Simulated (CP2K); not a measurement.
# BSnH3F2 (SMILES F[B](F)[SnH3]): GFN2-xTB

Aim: the vertical electron affinity of BSnH3F2 at GFN2-xTB, from 2 runs. 

Program for the calculation: CP2K 2026.2.

2 further runs of the same task are left out: 2 set aside as unsound or not needed.

## 1. Starting point

BSnH3F2: 7 atoms, total charge 0, spin state singlet. SMILES: `F[B](F)[SnH3]`. The shape comes from GFN2-xTB, which is rough for such elements, and wasn't checked as a minimum.

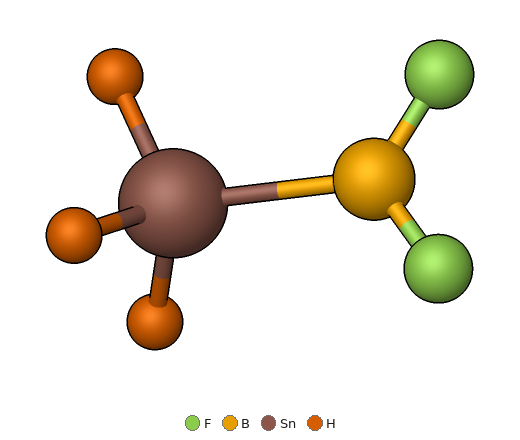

The structure, seen from a chosen angle (fluorine green, boron amber, tin brown, hydrogen orange).

## 2. Energy and gradient at GFN2-xTB

mol.inp reads:

```
&GLOBAL
   PROJECT_NAME mol
   RUN_TYPE ENERGY_FORCE
   PRINT_LEVEL MEDIUM
&END

&FORCE_EVAL
   METHOD QUICKSTEP
   &DFT
      # Quickstep
      &QS
         METHOD XTB
         EPS_DEFAULT 1.0E-10
         &XTB
            GFN_TYPE TBLITE
            &TBLITE
               METHOD GFN2
            &END
            CHECK_ATOMIC_CHARGES F
         &END
      &END
      # cluster boundary conditions
      &POISSON
         PERIODIC NONE
         POISSON_SOLVER ANALYTIC
      &END
      # SCF settings
      &SCF
         SCF_GUESS ATOMIC
         EPS_SCF 1.0E-07
         MAX_SCF 150
         ADDED_MOS 8
         &DIAGONALIZATION
            ALGORITHM STANDARD
         &END
         &MIXING
            METHOD DIRECT_P_MIXING
            ALPHA 0.4
         &END
         &SMEAR ON
            METHOD FERMI_DIRAC
            ELECTRONIC_TEMPERATURE [K] 300
         &END
      &END
      &PRINT
         &MOMENTS
            PERIODIC F
            REFERENCE COM
            MAX_MOMENT 1
         &END
         &MO ON
            ENERGIES T
            OCCUPATION_NUMBERS T
            NDIGITS 6
            &EACH
               QS_SCF 0
            &END
            ADD_LAST NUMERIC
         &END
         &HIRSHFELD OFF
         &END
      &END
   &END
   # structure
   &SUBSYS
      &CELL
         ABC 18.9 19.8 18.8
         PERIODIC NONE
      &END
      &COORD
         UNIT bohr
         F      2.8109676    -3.2834936     0.9982100
         B      0.5847757    -2.2091087     1.1362734
         F     -1.0321873    -3.4984689     2.4968573
         Sn    -0.3675517     1.4505727    -0.7526779
         H      1.9994058     2.6642493    -2.3740629
         H     -1.2516790     3.6673159     1.2544758
         H     -2.7437312     1.2089145    -2.7590757
      &END
      &TOPOLOGY
         &CENTER_COORDINATES
         &END
      &END
   &END
   # extra output
   &PRINT
      &FORCES ON
      &END
   &END
&END
```

Launch:

```sh
OMP_NUM_THREADS=1 cp2k.psmp mol.inp > mol.out
```

Log:

```text
CP2K| version string:                                       CP2K version 2026.2
 CP2K| Input file name                                                   mol.inp

 GLOBAL| Basis set file name                                           BASIS_SET
 GLOBAL| Potential file name                                           POTENTIAL
 GLOBAL| Coordinate file name                                      __STD_INPUT__
 GLOBAL| Method name                                                        CP2K
 GLOBAL| Project name                                                        mol
 GLOBAL| Run type                                                   ENERGY_FORCE
 GLOBAL| FFT library                                                       FFTW3
 GLOBAL| Diagonalization library                                       ScaLAPACK
 GLOBAL| Global print level                                               MEDIUM
 GLOBAL| Total number of message passing processes                             1
 GLOBAL| Number of threads for this process                                    1
 GLOBAL| CPU model name                                                  UNKNOWN

 CELL| Volume [angstrom^3]:                                          7035.336000
 CELL| Vector a [angstrom]:      18.900     0.000     0.000   |a| =    18.900000
 CELL| Vector b [angstrom]:       0.000    19.800     0.000   |b| =    19.800000
 CELL| Vector c [angstrom]:       0.000     0.000    18.800   |c| =    18.800000
 CELL| Angle (b,c), alpha [degree]:                                    90.000000
 CELL| Angle (a,c), beta  [degree]:                                    90.000000
 CELL| Angle (a,b), gamma [degree]:                                    90.000000
 CELL| Numerically orthorhombic:                                             YES
 CELL| Periodicity                                                          NONE

 GENERATE|  Preliminary Number of Bonds generated:                             0
 GENERATE|  Achieved consistency in connectivity generation.

                  #####   #####        #     #   #     #       #
                 #     # #     #      #    ##### #     #   # #####  ####
                 #     # #           #       #   ###   #       #   #    #
                 #     #  #####     #        #   #  #  #   #   #   ######
                 #   # #       #   #         #   #   # #   #   #   #
                 #    #  #     #  #          #   #  #  # # #   #    #   #
                  #### #  #####  #           #   ###   ##  #   #     ###

                                   GFN2-xTB
                                 Version 0.0

 xTB| Parameter file                                             xTB1_parameters
 xTB| Basis expansion STO-NG                                                   6
 xTB| Basis expansion STO-NG for Hydrogen                                      4
 xTB| Repulsive pair potential accuracy                               0.1000E-09
 xTB| Repulsive enhancement factor                                      0.000000
 xTB| Halogen interaction potential                                            T
 xTB| Halogen interaction potential cutoff radius                         20.000
 xTB| Nonbonded interactions                                                   F
 xTB| vdW potential type:                                              DFTD3(BJ)
 xTB| D3 Dispersion: Parameter                                         dftd3.dat
 xTB| Huckel constants ks kp kd                        1.850     2.250     2.000
 xTB| Huckel constants ksp k2sh                                  2.080     2.850
 xTB| Mataga-Nishimoto exponent                                            2.000
 xTB| Repulsion potential exponent                                         1.500
 xTB| Coordination number scaling kcn(s) kcn(p) kc     0.006    -0.003    -0.005
 xTB| Electronegativity scaling                                           -0.007
 xTB| Halogen potential scaling kxr kx2                          1.300     0.440
 xTB| SCC mixer:                                                       AUTO
 xTB| tblite accuracy:                                                 1.000E+00
 xTB| tblite SCC mixer damping:                                            0.400
 xTB| tblite SCC mixer iterations:                                           250
 xTB| tblite SCC mixer memory:                                               250
 xTB| tblite SCC mixer solver:                                         GVD
 xTB| tblite SCC mixer omega0:                                         1.000E-02
 xTB| tblite SCC mixer min weight:                                     1.000E+00
 xTB| tblite SCC mixer max weight:                                     1.000E+05
 xTB| tblite SCC mixer weight factor:                                  1.000E-02

 ATOMIC KIND INFORMATION

  1. Atomic kind: F                                     Number of atoms:       2

     Orbital Basis Set                                                 F _STO-4G

       Number of orbital shell sets:                                           2
       Number of orbital shells:                                               2
       Number of primitive Cartesian functions:                                8
       Number of Cartesian basis functions:                                    4
       Number of spherical basis functions:                                    4
       Norm type:                                                              3

     AE Potential information for                                       Fluorine
       Gaussian exponent of the core charge distribution:               3.858025
       Electronic configuration (s p d ...):                       2   5   0   0

[... 113 lines left out ...]
 Number of orbital functions:                                                 24
 Number of independent orbital functions:                                     24

 SCF WAVEFUNCTION OPTIMIZATION

  Step     Update method      Time    Convergence         Total energy    Change
  ------------------------------------------------------------------------------
     1 TBLite/Diag 0.40E+00    0.0     1.49321590       -11.3982897304 -1.14E+01
     2 TBLite/Diag 0.40E+00    0.0     1.66148439       -12.7695575920 -1.37E+00
     3 TBLite/Diag 0.40E+00    0.0     0.40763986       -14.1901683089 -1.42E+00
     4 TBLite/Diag 0.40E+00    0.0     0.19356711       -14.3706831607 -1.81E-01
     5 TBLite/Diag 0.40E+00    0.0     0.01520440       -14.3745157317 -3.83E-03
     6 TBLite/Diag 0.40E+00    0.0     0.03338415       -14.3824643417 -7.95E-03
     7 TBLite/Diag 0.40E+00    0.0     0.01993468       -14.3878412120 -5.38E-03
     8 TBLite/Diag 0.40E+00    0.0     0.01874031       -14.3910877422 -3.25E-03
     9 TBLite/Diag 0.40E+00    0.0     0.01908943       -14.3920916287 -1.00E-03
    10 TBLite/Diag 0.40E+00    0.0     0.00143064       -14.3920887121  2.92E-06
    11 TBLite/Diag 0.40E+00    0.0     0.00124905       -14.3920957916 -7.08E-06
    12 TBLite/Diag 0.40E+00    0.0     0.00076932       -14.3920959089 -1.17E-07
    13 TBLite/Diag 0.40E+00    0.0     0.00043365       -14.3920964029 -4.94E-07
    14 TBLite/Diag 0.40E+00    0.0     0.00005378       -14.3920964069 -4.00E-09
    15 TBLite/Diag 0.40E+00    0.0     0.00000727       -14.3920964075 -6.25E-10
    16 TBLite/Diag 0.40E+00    0.0     0.00000920       -14.3920964078 -2.28E-10
    17 TBLite/Diag 0.40E+00    0.0     0.00000060       -14.3920964078 -6.64E-13
    18 TBLite/Diag 0.40E+00    0.0     0.00000018       -14.3920964078 -9.77E-14
    19 TBLite/Diag 0.40E+00    0.0     0.00000007       -14.3920964078 -1.78E-14

  *** SCF run converged in    19 steps ***

  Core Hamiltonian energy:                                    -14.48026045832455
  Repulsive potential energy:                                   0.04966585930977
  Electrostatic energy:                                         0.04134672116849
  Self-consistent dispersion energy:                           -0.00285017280960
  Non-self consistent dispersion energy:                        0.00000164290260
  Correction for halogen bonding:                               0.00000000000000
  Electronic entropic energy:                                  -0.00000000000000
  Fermi energy:                                                -0.30739173764493

  Total energy:                                               -14.39209640775331
  Total energy (extrapolated to T->0):                        -14.39209640775331

 MULLIKEN POPULATION ANALYSIS

  # Atom   Element   Kind        Atomic population                    Net charge
       1     F          1                 7.244241                     -0.244241
       3     F          1                 7.244460                     -0.244460
       2     B          2                 2.499421                      0.500579
       4     Sn         3                 4.071937                     -0.071937
       5     H          4                 0.979034                      0.020966
       6     H          4                 0.980425                      0.019575
       7     H          4                 0.980483                      0.019517
 # Total charge                          24.000000                     -0.000000

 TB_DIPOLE| Dipole type                                             non-periodic
 TB_DIPOLE| Ref. Point [Bohr]      17.79187985      18.78258719      17.80907241
 TB_DIPOLE| Moment [a.u.]          -0.15118953       0.59826160      -0.31031469
 TB_DIPOLE| Moment [Debye]         -0.38428543       1.52062918      -0.78874118
 TB_DIPOLE| Derivative [a.u.]       0.00000000       0.00000000       0.00000000

 MO| EIGENVALUES AND OCCUPATION NUMBERS
 MO|
 MO|  Index      Eigenvalue [a.u.]        Eigenvalue [eV]             Occupation
 MO|      1              -0.853678             -23.229769               2.000000
 MO|      2              -0.847381             -23.058411               2.000000
 MO|      3              -0.766467             -20.856615               2.000000
[... 20 lines of this table left out ...]
 MO|     24               0.670068              18.233465               0.000000
 MO| Sum:                                                              24.000000
 MO| E(Fermi):           -0.307392 a.u.         -8.364555 eV
 MO| Band gap:            0.160280 a.u.          4.361453 eV

 ENERGY| Total FORCE_EVAL ( QS ) energy [hartree]            -14.392096407753305

 FORCES| Atomic forces [hartree/bohr]
 FORCES|   Atom     x               y               z               |f|
 FORCES|      1 -3.50197451E-05  3.21279584E-05 -6.50528245E-06   4.79677700E-05
 FORCES|      2  2.32626649E-05  2.60683115E-06 -1.36888343E-05   2.71169934E-05
 FORCES|      3 -2.07843361E-05 -3.49424261E-05  2.92943599E-05   5.01110895E-05
[... 4 lines of this table left out ...]
 FORCES| Sum    -1.21864324E-16  9.17235038E-17  4.42354486E-17
 FORCES| Total atomic force                                       1.58810861E-16

 MEMORY| Estimated peak process memory [MiB]                                 140

 -------------------------------------------------------------------------------
 ----                             MULTIGRID INFO                            ----
 -------------------------------------------------------------------------------
 total grid count     :           930              cutoff [a.u.]            1.00

 -------------------------------------------------------------------------------
 -                                                                             -
 -                                T I M I N G                                  -
 -                                                                             -
 -------------------------------------------------------------------------------
 SUBROUTINE                       CALLS  ASD         SELF TIME        TOTAL TIME
                                MAXIMUM       AVERAGE  MAXIMUM  AVERAGE  MAXIMUM
 CP2K                                 1  1.0    0.004    0.004    0.057    0.057
 qs_forces                            1  2.0    0.000    0.000    0.047    0.047
 qs_energies                          1  3.0    0.000    0.000    0.044    0.044
 scf_env_do_scf                       1  4.0    0.000    0.000    0.039    0.039
 scf_env_do_scf_inner_loop           19  5.0    0.004    0.004    0.039    0.039
 qs_scf_new_mos                      19  6.0    0.000    0.000    0.026    0.026
 cp_dbcsr_plus_fm_fm_t               21  7.9    0.000    0.000    0.016    0.016
 calculate_dm_sparse                 20  7.0    0.000    0.000    0.015    0.015
 dbcsr_multiply_generic              21  8.9    0.001    0.001    0.012    0.012
 rebuild_ks_matrix                   20  6.8    0.000    0.000    0.007    0.007
 build_tblite_ks_matrix              20  7.8    0.006    0.006    0.007    0.007
 make_m2s                            42  9.9    0.000    0.000    0.006    0.006
 qs_ks_update_qs_env                 19  6.0    0.000    0.000    0.006    0.006
 copy_dbcsr_to_fm                    39  7.4    0.000    0.000    0.006    0.006
 qs_init_subsys                       1  2.0    0.001    0.001    0.005    0.005
 -------------------------------------------------------------------------------

 -------------------------------------------------------------------------------
```

Run time: 0.44 s. Hardware: 1 thread of Arm Neoverse N1, shared host; peak memory 0.14 GiB.

(Continued in part 2 of 2.)
